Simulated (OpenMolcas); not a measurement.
Multiconfigurational calculation, with input and output: Cr²⁺ complex

- system: Cr²⁺ with 6 ligands (F; octahedron, 2.014 Å), embedded in LiF by model potentials and point charges, whose field is part of the energies.
- method: state-averaged SS-CASPT2, IPEA shift 0.25, imaginary shift 0.1 hartree, closed shells 3s 3p of the metal and the valence shells of the ligands correlated, active space 4 electrons in the shell 3d, basis ANO-RCC-VTZP on the metal and ANO-RCC-VDZP on the ligands, DKH2 scalar Hamiltonian, spin-orbit coupling by RASSI with atomic mean-field integrals (OpenMolcas)

## Input
```
&GATEWAY
Basis set
Cr.ANO-RCC-VTZP.
Cr1 0.0 0.0 0.0 Angstrom
End of basis
Basis set
F.ANO-RCC-VDZP.
L1 2.014000 0.000000 0.000000 Angstrom
L2 0.000000 2.014000 0.000000 Angstrom
L3 0.000000 0.000000 2.014000 Angstrom
End of basis
Basis set
Li.EMB-AIMP.Seijo.0s.0s.ECP.LiF.
PseudoCharge
* 67 symmetry-unique lattice sites within 7.6 angstrom
End of basis
Basis set
F.EMB-AIMP.Seijo.0s.0s.ECP.LiF.
PseudoCharge
* 55 symmetry-unique lattice sites within 7.6 angstrom
End of basis
Symmetry
XYZ
AngMom=0.0 0.0 0.0
AMFI
RICD
XField
973 Angstrom 0
* Evjen-weighted lattice charges
&SEWARD
&RASSCF
FileOrb=start.orb
Symmetry=1
Spin=5
nActEl=4 0 0
Inactive=18 21
Ras2=5 0
CIRoot=5 5 1
SDav=5
CIMx=300
Iter=150 100
PrWF=0.3
OrbListing=Nothing
MaxOrb=0
LevShft=1.0
>>> COPY $Project.JobIph JOB001
&RASSCF
FileOrb=start.orb
Symmetry=1
Spin=3
nActEl=4 0 0
Inactive=18 21
Ras2=5 0
CIRoot=45 45 1
SDav=45
CIMx=300
Iter=150 100
PrWF=0.3
OrbListing=Nothing
MaxOrb=0
LevShft=1.0
>>> COPY $Project.JobIph JOB002
&RASSCF
FileOrb=start.orb
Symmetry=1
Spin=1
nActEl=4 0 0
Inactive=18 21
Ras2=5 0
CIRoot=50 50 1
SDav=50
CIMx=300
Iter=150 100
PrWF=0.3
OrbListing=Nothing
MaxOrb=0
LevShft=1.0
>>> COPY $Project.JobIph JOB003
&RASSI
NrOfJobIphs=3 5 45 50
1 2 3 4 5
1 2 3 4 5 6 7 8 9 10 11 12 13 14 15 16 17 18 19 20 21 22 23 24 25 26 27
28 29 30 31 32 33 34 35 36 37 38 39 40 41 42 43 44 45
1 2 3 4 5 6 7 8 9 10 11 12 13 14 15 16 17 18 19 20 21 22 23 24 25 26 27
28 29 30 31 32 33 34 35 36 37 38 39 40 41 42 43 44 45 46 47 48 49 50
IphNames
JOB001
JOB002
JOB003
EJob
SpinOrbit
DIPRint=1.0
SOCoupling=1000.0
Subsets=2
Property=9
'ANGMOM' 1 'ANGMOM' 2 'ANGMOM' 3 'MLTPL  1' 1 'MLTPL  1' 2 'MLTPL  1' 3
'AMFI' 1 'AMFI' 2 'AMFI' 3
SOProperty=3
'ANGMOM' 1 'ANGMOM' 2 'ANGMOM' 3
>>> COPY JOB001 $Project.JobIph
&CASPT2
Multistate=5 1 2 3 4 5
NoMult
Frozen=5 6
IPEA=0.25
Imaginary=0.1
MaxIter=60
WThr=0.0 0.3 0.05
PrWF=0.5
NoMix
>>> COPY JOB002 $Project.JobIph
&CASPT2
Multistate=45 1 2 3 4 5 6 7 8 9 10 11 12 13 14 15 16 17 18 19 20 21 22
23 24 25 26 27 28 29 30 31 32 33 34 35 36 37 38 39 40 41 42 43 44 45
NoMult
Frozen=5 6
IPEA=0.25
Imaginary=0.1
MaxIter=60
WThr=0.0 0.3 0.05
PrWF=0.5
NoMix
>>> COPY JOB003 $Project.JobIph
&CASPT2
Multistate=50 1 2 3 4 5 6 7 8 9 10 11 12 13 14 15 16 17 18 19 20 21 22
23 24 25 26 27 28 29 30 31 32 33 34 35 36 37 38 39 40 41 42 43 44 45 46
47 48 49 50
NoMult
Frozen=5 6
IPEA=0.25
Imaginary=0.1
MaxIter=60
WThr=0.0 0.3 0.05
PrWF=0.5
NoMix
```

The file start.orb holds starting orbitals from an earlier step. A driver script formed the levels outside the program, from RASSI's spin-orbit matrix and the CASPT2 energies (for multi-state variants, the effective Hamiltonian), averaged over the components of each term or state. The log and the time are those of the CASPT2 step.

Hardware: 1 thread of Arm Neoverse V2, 24 GiB of memory available, shared host.

Command:
```bash
OMP_NUM_THREADS=1 MOLCAS_MEM=2457 MOLCAS_PROJECT=a pymolcas a.inp > a.log  # once for each step of the input, in one work folder
```

## Output (extracts)
```
--- CASPT2 ---
Orbital specifications:
      -----------------------

      Symmetry species                           1   2
                                                ag  au
      Frozen orbitals                            5   6
      Inactive orbitals                         13  15
      Active orbitals                            5   0
      Secondary orbitals                        49  50
      Deleted orbitals                           0   0
      Number of basis functions                 72  71
Type of calculation                        SS-CASPT2
      Fock operator                              state-specific
      IPEA shift                                 0.25
      Real shift                                 0.00
      Imaginary shift                            0.10
      The input orbitals will be transformed to quasi-canonical
Reference energy:       -1649.9027668593
      E2 (Non-variational):      -1.6272734443
      Shift correction:          -0.0008367627
      E2 (Variational):          -1.6281102070
      Total energy:           -1651.5308770663
      Residual norm:              0.0000001600
      Reference weight:           0.74974
      Contributions to the CASPT2 correlation energy
      Active & Virtual Only:         -0.0474170737
      One Inactive Excited:          -0.2294260786
      Two Inactive Excited:          -1.3504302920
Reference energy:       -1649.9027668593
      E2 (Non-variational):      -1.6272371445
      Shift correction:          -0.0008366550
      E2 (Variational):          -1.6280737995
      Total energy:           -1651.5308406588
      Residual norm:              0.0000001595
      Reference weight:           0.74975
      Contributions to the CASPT2 correlation energy
      Active & Virtual Only:         -0.0474173398
      One Inactive Excited:          -0.2293875146
      Two Inactive Excited:          -1.3504322901
::    CASPT2 Root  1     Total energy:  -1651.53087707
::    CASPT2 Root  2     Total energy:  -1651.53084066
::    CASPT2 Root  3     Total energy:  -1651.46732623
::    CASPT2 Root  4     Total energy:  -1651.46732623
::    CASPT2 Root  5     Total energy:  -1651.46732623
--- CASPT2 ---
Orbital specifications:
      -----------------------

      Symmetry species                           1   2
                                                ag  au
      Frozen orbitals                            5   6
      Inactive orbitals                         13  15
      Active orbitals                            5   0
      Secondary orbitals                        49  50
      Deleted orbitals                           0   0
      Number of basis functions                 72  71
Type of calculation                        SS-CASPT2
      Fock operator                              state-specific
      IPEA shift                                 0.25
      Real shift                                 0.00
      Imaginary shift                            0.10
      The input orbitals will be transformed to quasi-canonical
Reference energy:       -1649.8585057360
      E2 (Non-variational):      -1.6465793844
      Shift correction:          -0.0008636303
      E2 (Variational):          -1.6474430148
      Total energy:           -1651.5059487508
      Residual norm:              0.0000001906
      Reference weight:           0.74645
      Contributions to the CASPT2 correlation energy
      Active & Virtual Only:         -0.0575758854
      One Inactive Excited:          -0.2290468186
      Two Inactive Excited:          -1.3599566804
Reference energy:       -1649.8585057360
      E2 (Non-variational):      -1.6465376602
      Shift correction:          -0.0008634870
      E2 (Variational):          -1.6474011472
      Total energy:           -1651.5059068832
      Residual norm:              0.0000001903
      Reference weight:           0.74647
      Contributions to the CASPT2 correlation energy
      Active & Virtual Only:         -0.0575633812
      One Inactive Excited:          -0.2290212611
      Two Inactive Excited:          -1.3599530178
::    CASPT2 Root  1     Total energy:  -1651.50594875
::    CASPT2 Root  2     Total energy:  -1651.50590688
::    CASPT2 Root  3     Total energy:  -1651.50591241
::    CASPT2 Root  4     Total energy:  -1651.45727324
::    CASPT2 Root  5     Total energy:  -1651.45734303
::    CASPT2 Root  6     Total energy:  -1651.45926262
::    CASPT2 Root  7     Total energy:  -1651.45927822
::    CASPT2 Root  8     Total energy:  -1651.45963534
::    CASPT2 Root  9     Total energy:  -1651.45587111
::    CASPT2 Root 10     Total energy:  -1651.45567875
::    CASPT2 Root 11     Total energy:  -1651.45563900
::    CASPT2 Root 12     Total energy:  -1651.44731686
::    CASPT2 Root 13     Total energy:  -1651.44767058
::    CASPT2 Root 14     Total energy:  -1651.43145407
::    CASPT2 Root 15     Total energy:  -1651.43144925
::    CASPT2 Root 16     Total energy:  -1651.40668891
::    CASPT2 Root 17     Total energy:  -1651.40673392
::    CASPT2 Root 18     Total energy:  -1651.40702118
::    CASPT2 Root 19     Total energy:  -1651.39565521
::    CASPT2 Root 20     Total energy:  -1651.39565921
::    CASPT2 Root 21     Total energy:  -1651.39564392
::    CASPT2 Root 22     Total energy:  -1651.38436144
::    CASPT2 Root 23     Total energy:  -1651.38531934
::    CASPT2 Root 24     Total energy:  -1651.38527510
::    CASPT2 Root 25     Total energy:  -1651.37704592
::    CASPT2 Root 26     Total energy:  -1651.37707294
::    CASPT2 Root 27     Total energy:  -1651.38482640
::    CASPT2 Root 28     Total energy:  -1651.38489107
::    CASPT2 Root 29     Total energy:  -1651.38458045
::    CASPT2 Root 30     Total energy:  -1651.36706829
--- CASPT2 ---
Orbital specifications:
      -----------------------

      Symmetry species                           1   2
                                                ag  au
      Frozen orbitals                            5   6
      Inactive orbitals                         13  15
      Active orbitals                            5   0
      Secondary orbitals                        49  50
      Deleted orbitals                           0   0
      Number of basis functions                 72  71
Type of calculation                        SS-CASPT2
      Fock operator                              state-specific
      IPEA shift                                 0.25
      Real shift                                 0.00
      Imaginary shift                            0.10
      The input orbitals will be transformed to quasi-canonical
Reference energy:       -1649.8127500929
      E2 (Non-variational):      -1.6578835583
      Shift correction:          -0.0008794781
      E2 (Variational):          -1.6587630365
      Total energy:           -1651.4715131293
      Residual norm:              0.0000001502
      Reference weight:           0.74427
      Contributions to the CASPT2 correlation energy
      Active & Virtual Only:         -0.0612600720
      One Inactive Excited:          -0.2347804410
      Two Inactive Excited:          -1.3618430453
Reference energy:       -1649.8127500928
      E2 (Non-variational):      -1.6579813758
      Shift correction:          -0.0008801595
      E2 (Variational):          -1.6588615353
      Total energy:           -1651.4716116281
      Residual norm:              0.0000001534
      Reference weight:           0.74422
      Contributions to the CASPT2 correlation energy
      Active & Virtual Only:         -0.0613367012
      One Inactive Excited:          -0.2347944682
      Two Inactive Excited:          -1.3618502065
::    CASPT2 Root  1     Total energy:  -1651.47151313
::    CASPT2 Root  2     Total energy:  -1651.47161163
::    CASPT2 Root  3     Total energy:  -1651.47165680
::    CASPT2 Root  4     Total energy:  -1651.46518306
::    CASPT2 Root  5     Total energy:  -1651.46519745
::    CASPT2 Root  6     Total energy:  -1651.44878004
::    CASPT2 Root  7     Total energy:  -1651.42183885
::    CASPT2 Root  8     Total energy:  -1651.42368665
::    CASPT2 Root  9     Total energy:  -1651.42375238
::    CASPT2 Root 10     Total energy:  -1651.42375168
::    CASPT2 Root 11     Total energy:  -1651.41759657
::    CASPT2 Root 12     Total energy:  -1651.41731429
::    CASPT2 Root 13     Total energy:  -1651.41730371
::    CASPT2 Root 14     Total energy:  -1651.40672811
::    CASPT2 Root 15     Total energy:  -1651.40647656
::    CASPT2 Root 16     Total energy:  -1651.35617903
::    CASPT2 Root 17     Total energy:  -1651.35629884
::    CASPT2 Root 18     Total energy:  -1651.35630252
::    CASPT2 Root 19     Total energy:  -1651.35373540
::    CASPT2 Root 20     Total energy:  -1651.35388472
::    CASPT2 Root 21     Total energy:  -1651.35935240
::    CASPT2 Root 22     Total energy:  -1651.35311509
::    CASPT2 Root 23     Total energy:  -1651.35306490
::    CASPT2 Root 24     Total energy:  -1651.35305214
::    CASPT2 Root 25     Total energy:  -1651.35083835
::    CASPT2 Root 26     Total energy:  -1651.35096379
::    CASPT2 Root 27     Total energy:  -1651.35099531
::    CASPT2 Root 28     Total energy:  -1651.34738345
::    CASPT2 Root 29     Total energy:  -1651.31791193
::    CASPT2 Root 30     Total energy:  -1651.31879985
```

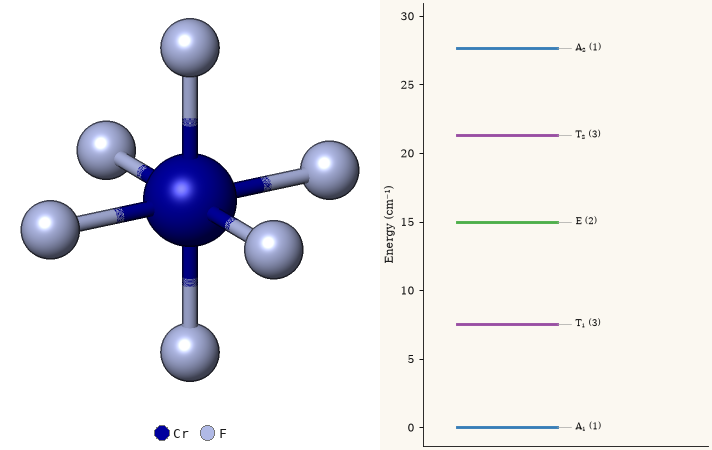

Figure 1. Cr²⁺ (3d⁴) as a dopant in LiF, a cluster with its 6 nearest F⁻ at 2.014 Å (octahedron) embedded in model potentials and point charges; the geometry was set, not optimised, and its levels. Labels give the representation in O, Td, D4 or D3 as the site allows (double group for half-integer spin) where it could be assigned and, in brackets, the degeneracy; spin-free states, where drawn, share the zero of the spin-orbit levels. The ground level is A₁, non-degenerate, 100 % from states of spin multiplicity 5. The next level lies at 7.5 cm⁻¹ (T₁).

## Results in brief

```tsv
quantity	value
outcome	converged; degenerate states are split by up to 210 cm⁻¹
energy of the lowest spin-free term	−1651.53086 hartree
energy of the lowest spin-orbit level	−1651.53101 hartree
CASPT2 correlation energy	−1.6281 hartree
largest spread among components of a term	210.2 cm⁻¹
lowest reference weight	0.734
wall time	5.7 min
peak memory	0.2 GiB
```

## Remarks

The components of ³T1, which symmetry makes degenerate, are split by 210 cm⁻¹ in CASPT2, and those of 12 more by over 50 cm⁻¹. This is an artefact; the levels of such states rest on averages and are uncertain by about as much. To bear in mind: orbital doublet at a regular site, Jahn-Teller distortion not allowed for; small active space favours high spin, ground spin may be wrong; the geometry is set by hand, with no relaxation.
